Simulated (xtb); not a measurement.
# Run report: CuH$_{3}$O$_{2}$ (charge +1), energy and gradient calculation

CuH$_{3}$O$_{2}$, charge +1, multiplicity 2, computed with GFN2-xTB (xtb 6.7.1).

The geometry is that of the parent species in another charge or spin state. The geometry comes from this level: GFN2-xTB.

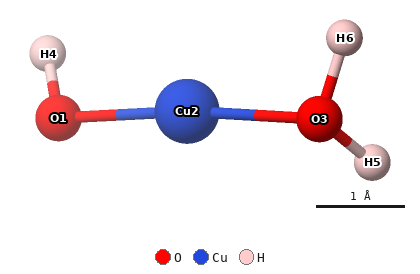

**Figure 1.** The structure as given in the input (ball-and-stick view, seen at a tilt; atoms are numbered from 1 in the order of the input). Sticks mark near contacts.

Results in brief

| quantity | value |
| --- | --- |
| outcome | converged |
| electrons treated | 25 |
| total energy | −13.054344 hartree |
| dispersion energy | −0.001403 hartree |
| basis functions | 21 |
| largest force | 0.881 eV/Å |
| hardware | 1 thread of Intel Xeon (Sapphire Rapids), 16 GiB of memory available, shared host |
| peak memory | 0.072 GiB |

The record of the run, not the program, notes: no spin polarisation: high-spin states lie too high.

The input (struc.xyz)
```
6

O     -1.80024000    -0.84867000    -0.59684000
Cu    -0.29794000    -0.28828000    -0.01598000
O      1.36062000     0.11422000     0.63848000
H     -2.39644000    -0.14138000    -0.83591000
H      1.89318000     0.15002000    -0.17199000
H      1.24082000     1.01408000     0.98224000
```

File xtb.inp
```
$chrg 1
$spin 1
$end
```

Launched with:
```bash
xtb --gfn 2 --input xtb.inp --json --grad -- struc.xyz > struc.out
```

The program's output
```
* xtb version 6.7.1
   ID    Z sym.   atoms
    1    8 O      1, 3
    2   29 Cu     2
    3    1 H      4-6

           -------------------------------------------------
          |                Calculation Setup                |
           -------------------------------------------------

          program call               : xtb --gfn 2 --input xtb.inp --json --grad -- struc.xyz
          coordinate file            : struc.xyz
          omp threads                :                     1

           -------------------------------------------------
          |                 G F N 2 - x T B                 |
           -------------------------------------------------

      * Hamiltonian:
        H0-scaling (s, p, d)           1.850000    2.230000    2.230000
        zeta-weighting                 0.500000
      * Dispersion:
        s8                             2.700000
        a1                             0.520000
        a2                             5.000000
        s9                             5.000000
      * Repulsion:
        kExp                           1.500000    1.000000
        rExp                           1.000000
      * Coulomb:
        alpha                          2.000000
        third order                    shell-resolved
        anisotropic                    true
        a3                             3.000000
        a5                             4.000000
        cn-shift                       1.200000
        cn-exp                         4.000000
        max-rad                        5.000000

          ...................................................
          :                      SETUP                      :
          :.................................................:
          :  # basis functions                  21          :
          :  # atomic orbitals                  20          :
          :  # shells                           10          :
          :  # electrons                        25          :
          :  max. iterations                   250          :
          :  Hamiltonian                  GFN2-xTB          :
          :  restarted?                      false          :
          :  GBSA solvation                  false          :
          :  PC potential                    false          :
          :  electronic temp.          300.0000000     K    :
          :  accuracy                    1.0000000          :
          :  -> integral cutoff          0.2500000E+02      :
          :  -> integral neglect         0.1000000E-07      :
          :  -> SCF convergence          0.1000000E-05 Eh   :
          :  -> wf. convergence          0.1000000E-03 e    :
          :  Broyden damping             0.4000000          :
          :  net charge                          1          :
          :  unpaired electrons                  1          :
          ...................................................

 iter      E             dE          RMSdq      gap      omega  full diag
   1    -13.0557106 -0.130557E+02  0.585E+00   10.60       0.0  T
   2    -13.0390314  0.166793E-01  0.466E+00    9.62       1.0  T
   3    -13.0802999 -0.412686E-01  0.319E+00   10.31       1.0  T
   4    -13.0891341 -0.883413E-02  0.234E+00    9.83       1.0  T
   5    -13.1001856 -0.110515E-01  0.175E+00    9.93       1.0  T
   6    -13.1059636 -0.577802E-02  0.150E+00    9.94       1.0  T
   7    -13.1075089 -0.154534E-02  0.324E-01   10.05       1.0  T
   8    -13.1075537 -0.448121E-04  0.217E-01   10.04       1.0  T
   9    -13.1075548 -0.104053E-05  0.835E-02   10.04       1.0  T
  10    -13.1075563 -0.147672E-05  0.599E-02   10.04       1.0  T
  11    -13.1075674 -0.111685E-04  0.218E-02   10.04       1.9  T
  12    -13.1075692 -0.173620E-05  0.699E-03   10.04       5.8  T
  13    -13.1075692 -0.244337E-07  0.293E-03   10.04      13.9  T
  14    -13.1075692 -0.217018E-07  0.102E-03   10.04      40.1  T
  15    -13.1075692 -0.632481E-09  0.754E-04   10.04      54.2  T
  16    -13.1075692  0.109221E-09  0.484E-04   10.04      84.3  T

   *** convergence criteria satisfied after 16 iterations ***

         #    Occupation            Energy/Eh            Energy/eV
      -------------------------------------------------------------
         1        2.0000           -0.9693272             -26.3767
       ...           ...                  ...                  ...
         7        2.0000           -0.7180553             -19.5393
         8        2.0000           -0.7091395             -19.2967
         9        2.0000           -0.6933040             -18.8658
        10        2.0000           -0.6928735             -18.8540
        11        2.0000           -0.6818599             -18.5544
        12        1.9027           -0.6631456             -18.0451
        13        1.0973           -0.6589141             -17.9300 (HOMO)
        14                         -0.2899816              -7.8908 (LUMO)
        15                         -0.2794136              -7.6032
        16                         -0.2678677              -7.2891
        17                         -0.1015175              -2.7624
        18                         -0.0159574              -0.4342
       ...                                ...                  ...
        20                          0.3410661               9.2809
      -------------------------------------------------------------
                  HL-Gap            0.3689325 Eh           10.0392 eV
             Fermi-level           -0.5677389 Eh          -15.4490 eV

 SCC (total)                   0 d,  0 h,  0 min,  0.003 sec
 SCC setup                      ...        0 min,  0.000 sec (  2.543%)
 Dispersion                     ...        0 min,  0.000 sec (  0.928%)
 classical contributions        ...        0 min,  0.000 sec (  0.541%)
 integral evaluation            ...        0 min,  0.000 sec ( 14.392%)
 iterations                     ...        0 min,  0.002 sec ( 58.877%)
 molecular gradient             ...        0 min,  0.001 sec ( 20.359%)
 printout                       ...        0 min,  0.000 sec (  2.099%)

         :::::::::::::::::::::::::::::::::::::::::::::::::::::
         ::                     SUMMARY                     ::
         :::::::::::::::::::::::::::::::::::::::::::::::::::::
         :: total energy             -13.054344387664 Eh    ::
         :: gradient norm              0.031097271918 Eh/a0 ::
         :: HOMO-LUMO gap             10.039163310734 eV    ::
         ::.................................................::
         :: SCC energy               -13.107569226222 Eh    ::
         :: -> isotropic ES            0.179853428460 Eh    ::
         :: -> anisotropic ES         -0.000546211848 Eh    ::
         :: -> anisotropic XC         -0.001830873519 Eh    ::
         :: -> dispersion             -0.001402581747 Eh    ::
         :: repulsion energy           0.053224838558 Eh    ::
         :: add. restraining           0.000000000000 Eh    ::
         :: total charge               1.000000000300 e     ::
         :::::::::::::::::::::::::::::::::::::::::::::::::::::

           -------------------------------------------------
          |                Property Printout                |
           -------------------------------------------------

    * Orbital Energies and Occupations

         #    Occupation            Energy/Eh            Energy/eV
      -------------------------------------------------------------
         1        2.0000           -0.9693272             -26.3767
         2        2.0000           -0.9039626             -24.5981
         3        2.0000           -0.8496166             -23.1192
         4        2.0000           -0.8121407             -22.0995
         5        2.0000           -0.7838096             -21.3285
         6        2.0000           -0.7675392             -20.8858
         7        2.0000           -0.7180553             -19.5393
         8        2.0000           -0.7091395             -19.2967
         9        2.0000           -0.6933040             -18.8658
        10        2.0000           -0.6928735             -18.8540
        11        2.0000           -0.6818599             -18.5544
        12        1.9027           -0.6631456             -18.0451
        13        1.0973           -0.6589141             -17.9300 (HOMO)
        14                         -0.2899816              -7.8908 (LUMO)
        15                         -0.2794136              -7.6032
        16                         -0.2678677              -7.2891
        17                         -0.1015175              -2.7624
        18                         -0.0159574              -0.4342
        19                          0.0923698               2.5135
        20                          0.3410661               9.2809
      -------------------------------------------------------------
                  HL-Gap            0.3689325 Eh           10.0392 eV
             Fermi-level           -0.5677389 Eh          -15.4490 eV

     #   Z          covCN         q      C6AA      α(0)
     1   8 O        1.570    -0.407    21.045     6.190
     2  29 Cu       1.510     0.705   138.324    26.781
     3   8 O        2.348    -0.429    21.360     6.242
     4   1 H        0.808     0.372     0.539     1.153
     5   1 H        0.807     0.380     0.523     1.136
     6   1 H        0.806     0.379     0.525     1.138

 Mol. C6AA /au·bohr⁶  :        513.191300
 Mol. C8AA /au·bohr⁸  :      23265.197554
 Mol. α(0) /au        :         42.638345

Wiberg/Mayer (AO) data.
largest (>0.10) Wiberg bond orders for each atom

 ---------------------------------------------------------------------------
     #   Z sym  total        # sym  WBO       # sym  WBO       # sym  WBO
 ---------------------------------------------------------------------------
     1   8 O    2.025 --     2 Cu   1.164     4 H    0.843
     2  29 Cu   1.776 --     1 O    1.164     3 O    0.565
     3   8 O    2.263 --     6 H    0.841     5 H    0.839     2 Cu   0.565
     4   1 H    0.861 --     1 O    0.843
     5   1 H    0.855 --     3 O    0.839
     6   1 H    0.856 --     3 O    0.841
 ---------------------------------------------------------------------------

Topologies differ in total number of bonds
Writing topology from bond orders to xtbtopo.mol

molecular dipole:
                 x           y           z       tot (Debye)
 q only:        0.449       0.911      -0.087
   full:        0.630       1.240      -0.135       3.550
molecular quadrupole (traceless):
                xx          xy          yy          xz          yz          zz
 q only:        6.392       0.443      -3.603       1.484       0.951      -2.789
  q+dip:        6.362      -0.182      -3.593       0.704       0.908      -2.769
   full:        6.492      -0.117      -3.917       0.416       0.893      -2.575

           -------------------------------------------------
          | TOTAL ENERGY              -13.054344387664 Eh   |
          | GRADIENT NORM               0.031097271918 Eh/α |
          | HOMO-LUMO GAP              10.039163310734 eV   |
           -------------------------------------------------

------------------------------------------------------------------------
------------------------------------------------------------------------
 total:
 *  cpu-time:     0 d,  0 h,  0 min,  0.010 sec
 * ratio c/w:     1.000 speedup
 SCF:
 *  cpu-time:     0 d,  0 h,  0 min,  0.003 sec
 * ratio c/w:     0.999 speedup
```

Standard error
```
normal termination of xtb
```

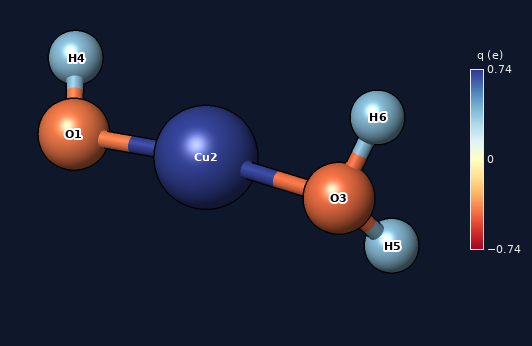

**Figure 2.** Mulliken charges, as the colour of each atom (ball-and-stick view, seen at a tilt; atoms are numbered from 1 in the order of the input). By element: O −0.43 to −0.41, Cu +0.70 and H +0.37 to +0.38 e.
